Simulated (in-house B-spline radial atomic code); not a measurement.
The Og³⁺ ion in the configuration [Rn] 5f14 6d10 7s2 7p3 (open shells shared over both j by 2j + 1). Method: Dirac-Hartree-Fock, average of configuration, Fermi nucleus, basis-set limit; computed with an in-house B-spline radial code. One electron is taken from each of the shells shown in turn, and the ion is relaxed; bars are coloured by l. Wanted, and plotted below: the relaxation energy, Koopmans' value −ε less the difference of self-consistent energies, as a share of −ε.

Among the shells shown the largest bar is that of 5f7/2. 1s: −ε = 222.8 keV, relaxed 222.6 keV, relaxation 141.0 eV (0.063 %); 2s: −ε = 46.80 keV, relaxed 46.72 keV, relaxation 81.4 eV (0.17 %); 3s: −ε = 12.85 keV, relaxed 12.80 keV, relaxation 47.4 eV (0.37 %); 3d3/2: −ε = 7830 eV, relaxed 7783 eV, relaxation 46.8 eV (0.60 %); 3d5/2: −ε = 7259 eV, relaxed 7214 eV, relaxation 44.6 eV (0.61 %); 4s: −ε = 3866 eV, relaxed 3841 eV, relaxation 24.6 eV (0.64 %); 4d3/2: −ε = 2105 eV, relaxed 2083 eV, relaxation 21.8 eV (1.0 %); 4d5/2: −ε = 1944 eV, relaxed 1923 eV, relaxation 20.8 eV (1.1 %).

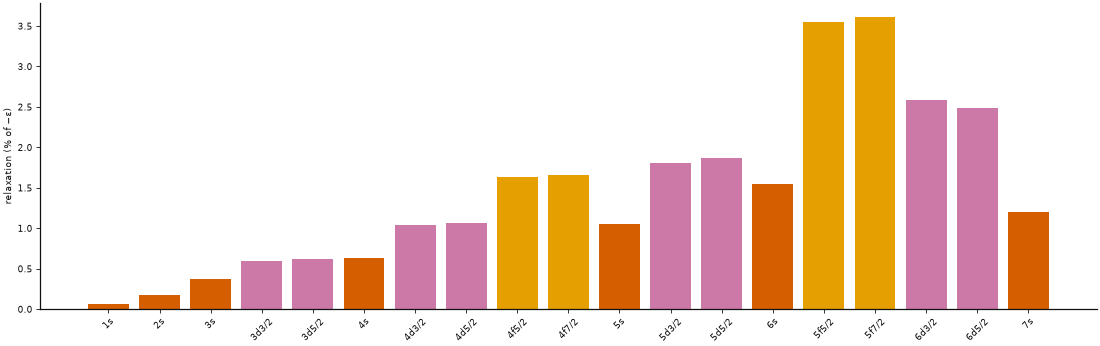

Timing: 20 timed runs behind this took 1.3 to 1.9 s of wall time each (median 1.3 s), on one thread (processor not recorded).
